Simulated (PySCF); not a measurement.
**Single-point calculation, with input and output: C2N2Ra**

The run: single-point calculation of C2N2Ra (Ra(NC)2). Method and program: RKS PBE, Ra CRENBL with ECP78, N def2-SVP, C def2-SVP; non-relativistic Hamiltonian with a scalar-relativistic core potential; density fitting (PySCF 2.14.0).

It belongs to a series of runs on one base structure; here: finer grid at the relaxed geometry.

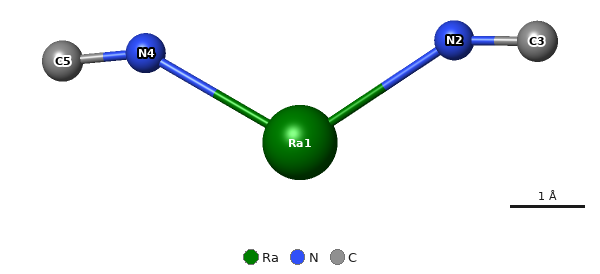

The structure as given in the input (ball-and-stick view, seen at a tilt; atoms are numbered from 1 in the order of the input). Sticks mark near contacts. Bond lengths as drawn: C–N 1.19 Å and N–Ra 2.58 Å.

**Summary**

```tsv
quantity	value
outcome	converged
total energy	−209.455347 hartree
HOMO	−5.73 eV
LUMO	−2.95 eV
largest force (length of the vector)	0.011 eV/Å
dipole moment	8.19 D
hardware	2 threads of Arm Neoverse V1, 24 GiB of memory available, shared host
wall time	6.6 s (CPU time 13 s)
peak memory	1 GiB
```

**Input file**
```python
mol = gto.M(atom='''
Ra    -0.95171     0.02252    -0.00000
N      0.36706    -0.00869     2.21391
C      0.30560    -0.00723     3.40652
N      0.36706    -0.00869    -2.21391
C      0.30560    -0.00723    -3.40652''',
    basis={'Ra': 'CRENBL', 'N': 'def2-SVP', 'C': 'def2-SVP'},
    ecp={'Ra': 'CRENBL'},
    charge=0, spin=0)
mf = dft.RKS(mol, xc='PBE')
mf.grids.atom_grid = (75, 302)  # f atoms: at least (60, 302), unpruned
mf = mf.density_fit()  # Ra AutoAux, N def2-universal-JKFIT, C def2-universal-JKFIT
mf.conv_tol = 1e-09; mf.max_cycle = 55
mf.kernel(dm0)
```

The script is an equivalent of the set-up of the self-consistent field. The run itself was carried out by a driver, which started from the orbitals of the step before it where there was one and computed the further properties.

Run as:
```bash
OMP_NUM_THREADS=2 python <driver script>
```

**Output**
```
init E= -209.455346594195
  HOMO = -0.210418920108409  LUMO = -0.108228179128961  gap/eV = 2.78075
cycle= 1 E= -209.455346798283  delta_E= -2.04e-07  |g|= 0.000175  |ddm|= 0.00166
  HOMO = -0.210414797768882  LUMO = -0.108226369028866  gap/eV = 2.78069
cycle= 2 E= -209.455346738939  delta_E= 5.93e-08  |g|= 0.000545  |ddm|= 0.000974
  HOMO = -0.210410108870771  LUMO = -0.10823024094579  gap/eV = 2.78046
cycle= 3 E= -209.455346804642  delta_E= -6.57e-08  |g|= 4.54e-05  |ddm|= 0.00061
  HOMO = -0.210415985962044  LUMO = -0.108228993784882  gap/eV = 2.78065
cycle= 4 E= -209.455346805272  delta_E= -6.3e-10  |g|= 9.54e-06  |ddm|= 0.000156
  HOMO = -0.210412868434973  LUMO = -0.108229472307285  gap/eV = 2.78055
Extra cycle  E= -209.455346805186  delta_E= 8.65e-11  |g|= 1.96e-05  |ddm|= 8.11e-05
converged SCF energy = -209.455346805186
```

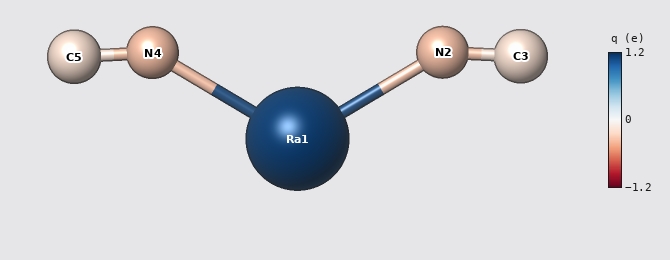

Mulliken charges, as the colour of each atom (ball-and-stick view, seen at a tilt; atoms are numbered from 1 in the order of the input). By element: Ra +1.13, N −0.37 and C −0.20 e.
